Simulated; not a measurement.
Molecular dynamics, with input and output: GeHCl2F (part 4 of 5)

Continued. System: GeHCl2F. Method: RKS BHLYP/def2-SVP. It belongs to a series of runs on one base structure; here: dynamics from the start.

Geometry of the input (Å):
```
Ge -0.0047  0.0089  -0.0589
F  0.0178  -0.0304  1.6543
Cl 2.0217  -0.0230  -0.6994
H  -0.7267  1.2597  -0.5109
Cl -0.9901  -1.7619  -0.6999
```

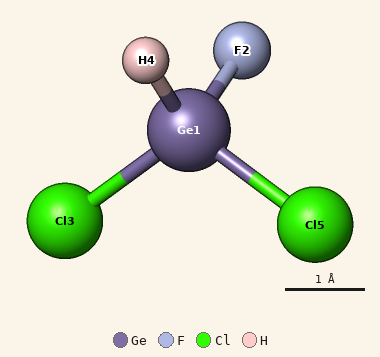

Figure 1. The geometry at step 94 of the log (ball-and-stick view, seen at a tilt; atoms are numbered from 1 in the order of the input).

### Trajectory as extended XYZ, continued
```
5
Properties=species:S:1:pos:R:3:forces:R:3 step=69 time_fs=34.5 energy=-84281.23631 temperature=18.2
Ge    0.0124   -0.0020   -0.0598   -0.2056  -0.0061  -0.0026
F    -0.0335   -0.0402    1.6566    0.1693   0.0199  -0.1268
Cl    2.0425    0.0035   -0.7130   -0.1576  -0.0875   0.1309
H    -0.7139    1.2386   -0.5340    0.0343   0.0301   0.0138
Cl   -1.0190   -1.7603   -0.6850    0.1597   0.0437  -0.0154
5
Properties=species:S:1:pos:R:3:forces:R:3 step=70 time_fs=35.0 energy=-84281.23635 temperature=18.4
Ge    0.0125   -0.0024   -0.0599   -0.2043   0.0112   0.0000
F    -0.0337   -0.0403    1.6563    0.1698   0.0195  -0.1222
Cl    2.0424    0.0038   -0.7129   -0.1519  -0.0888   0.1292
H    -0.7135    1.2385   -0.5341    0.0343   0.0291   0.0140
Cl   -1.0189   -1.7597   -0.6847    0.1521   0.0289  -0.0210
5
Properties=species:S:1:pos:R:3:forces:R:3 step=71 time_fs=35.5 energy=-84281.23639 temperature=18.5
Ge    0.0125   -0.0027   -0.0601   -0.2028   0.0289   0.0023
F    -0.0338   -0.0404    1.6561    0.1703   0.0191  -0.1171
Cl    2.0422    0.0040   -0.7128   -0.1460  -0.0901   0.1274
H    -0.7130    1.2385   -0.5342    0.0341   0.0280   0.0141
Cl   -1.0188   -1.7591   -0.6843    0.1444   0.0141  -0.0266
5
Properties=species:S:1:pos:R:3:forces:R:3 step=73 time_fs=36.5 energy=-84281.23644 temperature=18.7
Ge    0.0126   -0.0035   -0.0604   -0.1988   0.0652   0.0059
F    -0.0341   -0.0406    1.6555    0.1709   0.0180  -0.1053
Cl    2.0419    0.0044   -0.7126   -0.1336  -0.0928   0.1234
H    -0.7117    1.2386   -0.5344    0.0332   0.0252   0.0141
Cl   -1.0185   -1.7579   -0.6837    0.1284  -0.0156  -0.0382
5
Properties=species:S:1:pos:R:3:forces:R:3 step=74 time_fs=37.0 energy=-84281.23646 temperature=18.8
Ge    0.0127   -0.0038   -0.0606   -0.1964   0.0837   0.0073
F    -0.0342   -0.0407    1.6552    0.1710   0.0174  -0.0986
Cl    2.0417    0.0046   -0.7124   -0.1271  -0.0943   0.1213
H    -0.7110    1.2388   -0.5344    0.0324   0.0237   0.0140
Cl   -1.0184   -1.7573   -0.6833    0.1201  -0.0306  -0.0440
5
Properties=species:S:1:pos:R:3:forces:R:3 step=75 time_fs=37.5 energy=-84281.23646 temperature=18.8
Ge    0.0127   -0.0042   -0.0607   -0.1937   0.1023   0.0084
F    -0.0343   -0.0408    1.6548    0.1711   0.0167  -0.0915
Cl    2.0415    0.0048   -0.7123   -0.1204  -0.0958   0.1192
H    -0.7101    1.2390   -0.5344    0.0313   0.0222   0.0137
Cl   -1.0182   -1.7567   -0.6830    0.1118  -0.0454  -0.0499
5
Properties=species:S:1:pos:R:3:forces:R:3 step=76 time_fs=38.0 energy=-84281.23646 temperature=18.9
Ge    0.0127   -0.0045   -0.0609   -0.1908   0.1210   0.0093
F    -0.0344   -0.0409    1.6545    0.1710   0.0160  -0.0839
Cl    2.0413    0.0050   -0.7121   -0.1136  -0.0973   0.1169
H    -0.7092    1.2393   -0.5343    0.0301   0.0206   0.0134
Cl   -1.0181   -1.7561   -0.6826    0.1033  -0.0603  -0.0558
5
Properties=species:S:1:pos:R:3:forces:R:3 step=77 time_fs=38.5 energy=-84281.23645 temperature=18.9
Ge    0.0128   -0.0049   -0.0610   -0.1875   0.1397   0.0100
F    -0.0344   -0.0410    1.6541    0.1709   0.0152  -0.0759
Cl    2.0411    0.0051   -0.7120   -0.1067  -0.0989   0.1146
H    -0.7082    1.2396   -0.5342    0.0285   0.0191   0.0130
Cl   -1.0179   -1.7555   -0.6823    0.0948  -0.0751  -0.0617
5
Properties=species:S:1:pos:R:3:forces:R:3 step=79 time_fs=39.5 energy=-84281.23637 temperature=18.7
Ge    0.0128   -0.0056   -0.0613   -0.1800   0.1768   0.0109
F    -0.0344   -0.0412    1.6534    0.1703   0.0135  -0.0589
Cl    2.0406    0.0055   -0.7116   -0.0924  -0.1021   0.1097
H    -0.7061    1.2404   -0.5340    0.0247   0.0162   0.0118
Cl   -1.0176   -1.7544   -0.6816    0.0775  -0.1044  -0.0735
5
Properties=species:S:1:pos:R:3:forces:R:3 step=80 time_fs=40.0 energy=-84281.23632 temperature=18.6
Ge    0.0128   -0.0059   -0.0615   -0.1759   0.1952   0.0111
F    -0.0344   -0.0412    1.6530    0.1698   0.0125  -0.0500
Cl    2.0404    0.0056   -0.7114   -0.0851  -0.1037   0.1071
H    -0.7049    1.2409   -0.5338    0.0224   0.0149   0.0111
Cl   -1.0174   -1.7538   -0.6813    0.0687  -0.1189  -0.0794
5
Properties=species:S:1:pos:R:3:forces:R:3 step=81 time_fs=40.5 energy=-84281.23625 temperature=18.5
Ge    0.0128   -0.0063   -0.0616   -0.1715   0.2134   0.0113
F    -0.0343   -0.0413    1.6527    0.1693   0.0116  -0.0407
Cl    2.0402    0.0058   -0.7113   -0.0777  -0.1054   0.1045
H    -0.7037    1.2414   -0.5336    0.0199   0.0137   0.0102
Cl   -1.0172   -1.7532   -0.6810    0.0600  -0.1332  -0.0852
5
Properties=species:S:1:pos:R:3:forces:R:3 step=82 time_fs=41.0 energy=-84281.23616 temperature=18.3
Ge    0.0128   -0.0066   -0.0618   -0.1669   0.2314   0.0113
F    -0.0343   -0.0414    1.6523    0.1687   0.0106  -0.0313
Cl    2.0399    0.0059   -0.7111   -0.0702  -0.1071   0.1018
H    -0.7024    1.2419   -0.5334    0.0172   0.0125   0.0093
Cl   -1.0170   -1.7527   -0.6807    0.0512  -0.1474  -0.0911
5
Properties=species:S:1:pos:R:3:forces:R:3 step=83 time_fs=41.5 energy=-84281.23605 temperature=18.1
Ge    0.0128   -0.0069   -0.0619   -0.1621   0.2491   0.0112
F    -0.0342   -0.0415    1.6519    0.1680   0.0096  -0.0216
Cl    2.0397    0.0061   -0.7109   -0.0627  -0.1087   0.0990
H    -0.7011    1.2425   -0.5332    0.0143   0.0114   0.0082
Cl   -1.0168   -1.7521   -0.6804    0.0425  -0.1614  -0.0969
5
Properties=species:S:1:pos:R:3:forces:R:3 step=84 time_fs=42.0 energy=-84281.23593 temperature=17.8
Ge    0.0127   -0.0072   -0.0621   -0.1572   0.2666   0.0111
F    -0.0341   -0.0416    1.6515    0.1673   0.0085  -0.0118
Cl    2.0394    0.0062   -0.7106   -0.0551  -0.1104   0.0963
H    -0.6997    1.2431   -0.5329    0.0112   0.0104   0.0071
Cl   -1.0167   -1.7516   -0.6801    0.0338  -0.1751  -0.1026
5
Properties=species:S:1:pos:R:3:forces:R:3 step=86 time_fs=43.0 energy=-84281.23564 temperature=17.1
Ge    0.0127   -0.0078   -0.0624   -0.1471   0.3008   0.0106
F    -0.0338   -0.0417    1.6507    0.1655   0.0064   0.0080
Cl    2.0389    0.0065   -0.7102   -0.0397  -0.1137   0.0905
H    -0.6969    1.2443   -0.5323    0.0047   0.0084   0.0048
Cl   -1.0163   -1.7505   -0.6795    0.0165  -0.2018  -0.1138
5
Properties=species:S:1:pos:R:3:forces:R:3 step=87 time_fs=43.5 energy=-84281.23548 temperature=16.7
Ge    0.0127   -0.0081   -0.0625   -0.1419   0.3174   0.0103
F    -0.0336   -0.0418    1.6503    0.1645   0.0054   0.0179
Cl    2.0386    0.0066   -0.7100   -0.0320  -0.1154   0.0876
H    -0.6955    1.2450   -0.5320    0.0014   0.0073   0.0035
Cl   -1.0161   -1.7500   -0.6792    0.0080  -0.2148  -0.1193
5
Properties=species:S:1:pos:R:3:forces:R:3 step=88 time_fs=44.0 energy=-84281.23530 temperature=16.3
Ge    0.0126   -0.0084   -0.0627   -0.1368   0.3338   0.0100
F    -0.0334   -0.0419    1.6499    0.1634   0.0043   0.0278
Cl    2.0384    0.0067   -0.7097   -0.0243  -0.1170   0.0846
H    -0.6941    1.2456   -0.5317   -0.0020   0.0063   0.0023
Cl   -1.0159   -1.7495   -0.6790   -0.0003  -0.2274  -0.1247
5
Properties=species:S:1:pos:R:3:forces:R:3 step=89 time_fs=44.5 energy=-84281.23510 temperature=15.9
Ge    0.0126   -0.0087   -0.0628   -0.1318   0.3499   0.0096
F    -0.0332   -0.0420    1.6495    0.1623   0.0033   0.0376
Cl    2.0381    0.0068   -0.7095   -0.0166  -0.1186   0.0816
H    -0.6927    1.2463   -0.5314   -0.0054   0.0051   0.0012
Cl   -1.0157   -1.7491   -0.6787   -0.0086  -0.2397  -0.1299
5
Properties=species:S:1:pos:R:3:forces:R:3 step=90 time_fs=45.0 energy=-84281.23490 temperature=15.4
Ge    0.0125   -0.0089   -0.0629   -0.1269   0.3657   0.0093
F    -0.0330   -0.0420    1.6491    0.1611   0.0023   0.0472
Cl    2.0378    0.0068   -0.7092   -0.0089  -0.1201   0.0786
H    -0.6913    1.2470   -0.5310   -0.0087   0.0039   0.0000
Cl   -1.0154   -1.7486   -0.6785   -0.0167  -0.2517  -0.1351
5
Properties=species:S:1:pos:R:3:forces:R:3 step=91 time_fs=45.5 energy=-84281.23468 temperature=14.8
Ge    0.0125   -0.0092   -0.0631   -0.1221   0.3811   0.0089
F    -0.0327   -0.0421    1.6487    0.1599   0.0013   0.0567
Cl    2.0376    0.0069   -0.7090   -0.0012  -0.1216   0.0755
H    -0.6899    1.2477   -0.5307   -0.0119   0.0025  -0.0011
Cl   -1.0152   -1.7482   -0.6782   -0.0246  -0.2633  -0.1401
5
Properties=species:S:1:pos:R:3:forces:R:3 step=93 time_fs=46.5 energy=-84281.23423 temperature=13.8
Ge    0.0124   -0.0096   -0.0634   -0.1131   0.4109   0.0084
F    -0.0321   -0.0423    1.6480    0.1572  -0.0006   0.0749
Cl    2.0370    0.0070   -0.7084    0.0138  -0.1245   0.0694
H    -0.6872    1.2492   -0.5301   -0.0181  -0.0006  -0.0030
Cl   -1.0149   -1.7473   -0.6778   -0.0398  -0.2852  -0.1496
5
Properties=species:S:1:pos:R:3:forces:R:3 step=94 time_fs=47.0 energy=-84281.23400 temperature=13.2
Ge    0.0123   -0.0098   -0.0635   -0.1089   0.4252   0.0082
F    -0.0318   -0.0424    1.6476    0.1558  -0.0014   0.0835
Cl    2.0368    0.0071   -0.7082    0.0213  -0.1258   0.0663
H    -0.6859    1.2499   -0.5297   -0.0210  -0.0024  -0.0039
Cl   -1.0147   -1.7470   -0.6775   -0.0471  -0.2956  -0.1541
5
Properties=species:S:1:pos:R:3:forces:R:3 step=95 time_fs=47.5 energy=-84281.23377 temperature=12.6
Ge    0.0122   -0.0100   -0.0637   -0.1050   0.4391   0.0081
F    -0.0315   -0.0424    1.6473    0.1543  -0.0023   0.0918
Cl    2.0365    0.0071   -0.7079    0.0286  -0.1270   0.0632
H    -0.6847    1.2506   -0.5294   -0.0237  -0.0043  -0.0047
Cl   -1.0145   -1.7466   -0.6773   -0.0542  -0.3055  -0.1585
5
Properties=species:S:1:pos:R:3:forces:R:3 step=96 time_fs=48.0 energy=-84281.23354 temperature=12.1
Ge    0.0121   -0.0102   -0.0638   -0.1014   0.4524   0.0081
F    -0.0311   -0.0425    1.6470    0.1528  -0.0030   0.0998
Cl    2.0362    0.0072   -0.7076    0.0358  -0.1282   0.0601
H    -0.6835    1.2513   -0.5291   -0.0263  -0.0063  -0.0054
Cl   -1.0143   -1.7463   -0.6771   -0.0609  -0.3149  -0.1626
5
Properties=species:S:1:pos:R:3:forces:R:3 step=97 time_fs=48.5 energy=-84281.23332 temperature=11.5
Ge    0.0121   -0.0103   -0.0640   -0.0980   0.4652   0.0083
F    -0.0307   -0.0426    1.6466    0.1513  -0.0037   0.1072
Cl    2.0359    0.0072   -0.7073    0.0428  -0.1293   0.0570
H    -0.6824    1.2520   -0.5289   -0.0287  -0.0083  -0.0060
Cl   -1.0141   -1.7459   -0.6770   -0.0674  -0.3239  -0.1666
5
Properties=species:S:1:pos:R:3:forces:R:3 step=98 time_fs=49.0 energy=-84281.23311 temperature=11.0
Ge    0.0120   -0.0105   -0.0641   -0.0949   0.4774   0.0086
F    -0.0303   -0.0427    1.6463    0.1497  -0.0044   0.1142
Cl    2.0357    0.0072   -0.7070    0.0498  -0.1303   0.0539
H    -0.6813    1.2527   -0.5286   -0.0309  -0.0104  -0.0065
Cl   -1.0139   -1.7456   -0.6768   -0.0736  -0.3323  -0.1703
5
Properties=species:S:1:pos:R:3:forces:R:3 step=100 time_fs=50.0 energy=-84281.23271 temperature=10.1
Ge    0.0118   -0.0107   -0.0644   -0.0897   0.4997   0.0100
F    -0.0295   -0.0428    1.6457    0.1465  -0.0055   0.1267
Cl    2.0352    0.0072   -0.7065    0.0631  -0.1320   0.0478
H    -0.6794    1.2540   -0.5281   -0.0349  -0.0146  -0.0073
Cl   -1.0136   -1.7451   -0.6765   -0.0850  -0.3476  -0.1772
5
Properties=species:S:1:pos:R:3:forces:R:3 step=101 time_fs=50.5 energy=-84281.23254 temperature=9.7
Ge    0.0117   -0.0108   -0.0646   -0.0874   0.5096   0.0110
F    -0.0290   -0.0429    1.6455    0.1448  -0.0059   0.1321
Cl    2.0349    0.0072   -0.7061    0.0695  -0.1326   0.0448
H    -0.6786    1.2546   -0.5279   -0.0367  -0.0166  -0.0076
Cl   -1.0134   -1.7449   -0.6763   -0.0902  -0.3544  -0.1802
5
Properties=species:S:1:pos:R:3:forces:R:3 step=102 time_fs=51.0 energy=-84281.23238 temperature=9.3
Ge    0.0117   -0.0109   -0.0647   -0.0855   0.5187   0.0123
F    -0.0285   -0.0430    1.6452    0.1431  -0.0063   0.1368
Cl    2.0347    0.0072   -0.7058    0.0757  -0.1332   0.0418
H    -0.6779    1.2551   -0.5277   -0.0383  -0.0185  -0.0079
Cl   -1.0132   -1.7446   -0.6762   -0.0950  -0.3607  -0.1830
5
Properties=species:S:1:pos:R:3:forces:R:3 step=103 time_fs=51.5 energy=-84281.23225 temperature=9.0
Ge    0.0116   -0.0110   -0.0649   -0.0838   0.5268   0.0139
F    -0.0280   -0.0431    1.6450    0.1414  -0.0066   0.1410
Cl    2.0344    0.0072   -0.7055    0.0816  -0.1337   0.0388
H    -0.6772    1.2556   -0.5275   -0.0397  -0.0202  -0.0081
Cl   -1.0131   -1.7445   -0.6761   -0.0995  -0.3663  -0.1856
5
Properties=species:S:1:pos:R:3:forces:R:3 step=104 time_fs=52.0 energy=-84281.23215 temperature=8.7
Ge    0.0115   -0.0110   -0.0650   -0.0824   0.5339   0.0158
F    -0.0275   -0.0432    1.6448    0.1397  -0.0068   0.1446
Cl    2.0342    0.0071   -0.7052    0.0874  -0.1340   0.0359
H    -0.6767    1.2561   -0.5273   -0.0411  -0.0217  -0.0083
Cl   -1.0129   -1.7443   -0.6760   -0.1036  -0.3714  -0.1879
5
Properties=species:S:1:pos:R:3:forces:R:3 step=105 time_fs=52.5 energy=-84281.23207 temperature=8.6
Ge    0.0114   -0.0110   -0.0652   -0.0813   0.5400   0.0180
F    -0.0270   -0.0432    1.6446    0.1379  -0.0069   0.1475
Cl    2.0339    0.0071   -0.7049    0.0929  -0.1343   0.0330
H    -0.6762    1.2565   -0.5272   -0.0423  -0.0230  -0.0085
Cl   -1.0128   -1.7442   -0.6759   -0.1072  -0.3759  -0.1900
5
Properties=species:S:1:pos:R:3:forces:R:3 step=107 time_fs=53.5 energy=-84281.23200 temperature=8.4
Ge    0.0112   -0.0110   -0.0655   -0.0798   0.5489   0.0236
F    -0.0259   -0.0434    1.6442    0.1344  -0.0068   0.1512
Cl    2.0335    0.0070   -0.7043    0.1031  -0.1343   0.0273
H    -0.6756    1.2572   -0.5270   -0.0443  -0.0248  -0.0088
Cl   -1.0126   -1.7440   -0.6758   -0.1134  -0.3830  -0.1933
5
Properties=species:S:1:pos:R:3:forces:R:3 step=108 time_fs=54.0 energy=-84281.23201 temperature=8.5
Ge    0.0110   -0.0110   -0.0656   -0.0794   0.5516   0.0269
F    -0.0253   -0.0435    1.6441    0.1325  -0.0067   0.1521
Cl    2.0333    0.0069   -0.7040    0.1078  -0.1341   0.0245
H    -0.6755    1.2574   -0.5269   -0.0452  -0.0252  -0.0090
Cl   -1.0124   -1.7439   -0.6757   -0.1158  -0.3856  -0.1945
5
Properties=species:S:1:pos:R:3:forces:R:3 step=109 time_fs=54.5 energy=-84281.23206 temperature=8.6
Ge    0.0109   -0.0110   -0.0657   -0.0792   0.5532   0.0305
F    -0.0247   -0.0436    1.6440    0.1307  -0.0064   0.1523
Cl    2.0331    0.0068   -0.7036    0.1122  -0.1338   0.0218
H    -0.6755    1.2576   -0.5268   -0.0459  -0.0254  -0.0091
Cl   -1.0123   -1.7439   -0.6757   -0.1178  -0.3876  -0.1955
5
Properties=species:S:1:pos:R:3:forces:R:3 step=110 time_fs=55.0 energy=-84281.23214 temperature=8.9
Ge    0.0108   -0.0109   -0.0659   -0.0794   0.5536   0.0345
F    -0.0240   -0.0437    1.6439    0.1289  -0.0060   0.1517
Cl    2.0329    0.0067   -0.7033    0.1164  -0.1334   0.0191
H    -0.6755    1.2577   -0.5268   -0.0465  -0.0252  -0.0093
Cl   -1.0122   -1.7439   -0.6757   -0.1194  -0.3890  -0.1961
5
Properties=species:S:1:pos:R:3:forces:R:3 step=111 time_fs=55.5 energy=-84281.23226 temperature=9.2
Ge    0.0107   -0.0108   -0.0660   -0.0798   0.5529   0.0389
F    -0.0234   -0.0438    1.6438    0.1270  -0.0056   0.1505
Cl    2.0327    0.0066   -0.7030    0.1202  -0.1328   0.0165
H    -0.6757    1.2577   -0.5268   -0.0470  -0.0248  -0.0094
Cl   -1.0121   -1.7439   -0.6757   -0.1205  -0.3897  -0.1965
5
Properties=species:S:1:pos:R:3:forces:R:3 step=112 time_fs=56.0 energy=-84281.23241 temperature=9.6
Ge    0.0106   -0.0107   -0.0662   -0.0804   0.5510   0.0435
F    -0.0228   -0.0439    1.6437    0.1252  -0.0051   0.1487
Cl    2.0325    0.0065   -0.7026    0.1237  -0.1321   0.0140
H    -0.6760    1.2577   -0.5268   -0.0473  -0.0242  -0.0095
Cl   -1.0120   -1.7439   -0.6757   -0.1212  -0.3897  -0.1966
5
Properties=species:S:1:pos:R:3:forces:R:3 step=114 time_fs=57.0 energy=-84281.23282 temperature=10.8
Ge    0.0103   -0.0105   -0.0664   -0.0826   0.5441   0.0535
F    -0.0214   -0.0441    1.6436    0.1214  -0.0037   0.1429
Cl    2.0321    0.0063   -0.7020    0.1298  -0.1303   0.0091
H    -0.6770    1.2576   -0.5268   -0.0473  -0.0222  -0.0095
Cl   -1.0119   -1.7441   -0.6757   -0.1213  -0.3878  -0.1960
5
Properties=species:S:1:pos:R:3:forces:R:3 step=115 time_fs=57.5 energy=-84281.23308 temperature=11.5
Ge    0.0102   -0.0103   -0.0666   -0.0841   0.5390   0.0589
F    -0.0207   -0.0442    1.6436    0.1195  -0.0028   0.1391
Cl    2.0320    0.0061   -0.7016    0.1323  -0.1292   0.0067
H    -0.6776    1.2574   -0.5269   -0.0470  -0.0210  -0.0095
Cl   -1.0118   -1.7442   -0.6758   -0.1206  -0.3859  -0.1953
5
Properties=species:S:1:pos:R:3:forces:R:3 step=116 time_fs=58.0 energy=-84281.23337 temperature=12.3
Ge    0.0101   -0.0101   -0.0667   -0.0860   0.5329   0.0645
F    -0.0200   -0.0442    1.6436    0.1175  -0.0019   0.1347
Cl    2.0318    0.0060   -0.7013    0.1345  -0.1280   0.0044
H    -0.6784    1.2572   -0.5270   -0.0465  -0.0197  -0.0094
Cl   -1.0118   -1.7444   -0.6758   -0.1196  -0.3834  -0.1942
5
Properties=species:S:1:pos:R:3:forces:R:3 step=117 time_fs=58.5 energy=-84281.23368 temperature=13.1
Ge    0.0099   -0.0099   -0.0669   -0.0881   0.5260   0.0702
F    -0.0192   -0.0443    1.6437    0.1156  -0.0009   0.1296
Cl    2.0317    0.0058   -0.7010    0.1364  -0.1266   0.0022
H    -0.6792    1.2569   -0.5271   -0.0457  -0.0183  -0.0091
Cl   -1.0117   -1.7446   -0.6759   -0.1181  -0.3802  -0.1929
5
Properties=species:S:1:pos:R:3:forces:R:3 step=118 time_fs=59.0 energy=-84281.23403 temperature=14.1
Ge    0.0098   -0.0097   -0.0670   -0.0906   0.5181   0.0761
F    -0.0185   -0.0444    1.6437    0.1136   0.0002   0.1240
Cl    2.0316    0.0057   -0.7006    0.1379  -0.1251   0.0001
H    -0.6802    1.2566   -0.5273   -0.0447  -0.0169  -0.0088
Cl   -1.0117   -1.7448   -0.6760   -0.1162  -0.3763  -0.1914
```

Run time: the BHLYP/def2-SVP dynamics run behind this (5 atoms in its input) took 9.3 min on one thread of Arm Neoverse V1, with a peak memory of 0.18 GiB. The command was `dft run input.yaml --threads 1 --pin off --max-ram 2048MiB --backend cpu --events-out ev --progress --plain --runs-dir out`. The host was shared, and the program was a development build.
